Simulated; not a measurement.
# Sn2Sb3: one candidate structure

Aim: relax Sn2Sb3 from this start, Mg3P2 type (Pn-3m, No. 224), and see where it ends.

Computed with an electronic-structure code (DFT PBE, scalar-relativistic, plane waves, PAW, unless a step's input says otherwise).

## Step 1: Starting point

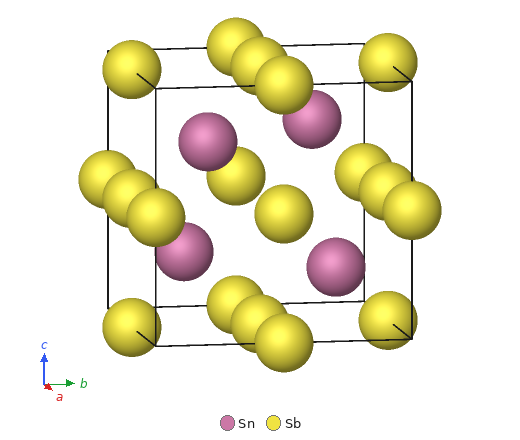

The starting structure, seen slightly off an axis (tin pink, antimony yellow). Atoms on the faces are drawn again on the opposite ones.

Structure file:

```cif
data_structure
_symmetry_space_group_name_H-M 'Pn-3m:1'
_symmetry_Int_Tables_number 224
_cell_length_a 6.7668
_cell_length_b 6.7668
_cell_length_c 6.7668
_cell_angle_alpha 90.000
_cell_angle_beta 90.000
_cell_angle_gamma 90.000
_cell_volume 309.85
loop_
_atom_site_label
_atom_site_type_symbol
_atom_site_symmetry_multiplicity
_atom_site_Wyckoff_symbol
_atom_site_fract_x
_atom_site_fract_y
_atom_site_fract_z
_atom_site_occupancy
Sn1 Sn 4 b 0.25000 0.25000 0.25000 1
Sb1 Sb 6 d 0.00000 0.50000 0.50000 1
```

## Step 2: Quick check of gap, pressure and forces

input.yaml

```yaml
crystal:
  lattice:
    - [6.7668050897, 0.0, 0.0]
    - [0.0, 6.7668050897, 0.0]
    - [0.0, 0.0, 6.7668050897]
  atoms:
    - { symbol: Sn, position: [0.25, 0.25, 0.25] }
    - { symbol: Sn, position: [0.25, 0.75, 0.75] }
    - { symbol: Sn, position: [0.75, 0.75, 0.25] }
    - { symbol: Sn, position: [0.75, 0.25, 0.75] }
    - { symbol: Sb, position: [0.0, 0.5, 0.5] }
    - { symbol: Sb, position: [0.0, 0.5, 0.0] }
    - { symbol: Sb, position: [0.5, 0.0, 0.5] }
    - { symbol: Sb, position: [0.0, 0.0, 0.5] }
    - { symbol: Sb, position: [0.5, 0.0, 0.0] }
    - { symbol: Sb, position: [0.5, 0.5, 0.0] }
basis:
  ecutwfc: 420
kpoints:
  mp_grid: { grid: [4, 4, 4] }
hamiltonian:
  xc: pbe
scf:
  occupations: { method: gaussian, width: 0.1 }
  lower_state_search: "off"
output:
  forces: true
  stress: true
  eigenvalues: true
```

The run is started by

```
dft run input.yaml --threads 1 --pin off --max-ram 2560MiB --backend cpu --events-out ev --progress --plain --runs-dir out
```

What it wrote, shortened:

```text
Warning: RAYON_NUM_THREADS=1 ignored (pool sized by the plan → 1); use --threads N
[...]
Pseudopotentials: kind: paw
Pseudopotential: Sn, paw, valence charge 14, recommended cutoff 420 eV (normal), Sn.paw
Pseudopotential: Sb, paw, valence charge 15, recommended cutoff 420 eV (normal), Sb.paw
Functional definition: PBE
[...]
Crystal: 10 atoms, lattice volume = 309.850 Å³
Basis set: ecut = 420 eV, 6031 PW (Γ), exchange–correlation on 96×96×96 points (8 copies of the dense FFT grid, shifted against one another)
Bands: 88, of which v1, the nominal top of the filled ones, is band 73 counted from 1 (72 counted from 0)
Symmetry: 48 space group operations
Space group: Pn-3m (ITA 224), of the structure as read, at distance tolerance 6.8e-5 Å
[...]
Entropy (-TS):   -0.029135 eV (-2.914 meV/atom)
Fermi energy:    9.513671 eV
[...]
--- Forces (eV/Å), atoms counted from 1 ---
  atom   1  Sn     0.00000000    -0.00000000    -0.00000000
  atom   2  Sn     0.00000000    -0.00000000    -0.00000000
  atom   3  Sn     0.00000000    -0.00000000    -0.00000000
  atom   4  Sn     0.00000000    -0.00000000     0.00000000
  atom   5  Sb     0.00000000    -0.00000000     0.00000000
  atom   6  Sb     0.00000000    -0.00000000     0.00000000
  atom   7  Sb     0.00000000     0.00000000    -0.00000000
  atom   8  Sb    -0.00000000     0.00000000     0.00000000
[...]
--- Stress (GPa, compression-positive) ---
        8.511522       0.000000       0.000000
       -0.000000       8.511522      -0.000000
        0.000000       0.000000       8.511522
  P = ⅓ Tr σ = 8.5115 GPa (85.115 kbar)
--- Band table (eV; the first three rows and the last of 10) ---
[...]
```

Run time: 25 s. Hardware: 1 thread of Arm Neoverse N1, shared host; peak memory 0.62 GiB.

From the probe: pressure 8.5 GPa, largest force 0.00 eV/Å, gap on this mesh none (metal). With stress or forces this large, a rough relaxation on a coarse mesh goes ahead of the careful one.

(Part 1 of 3 ends here.)
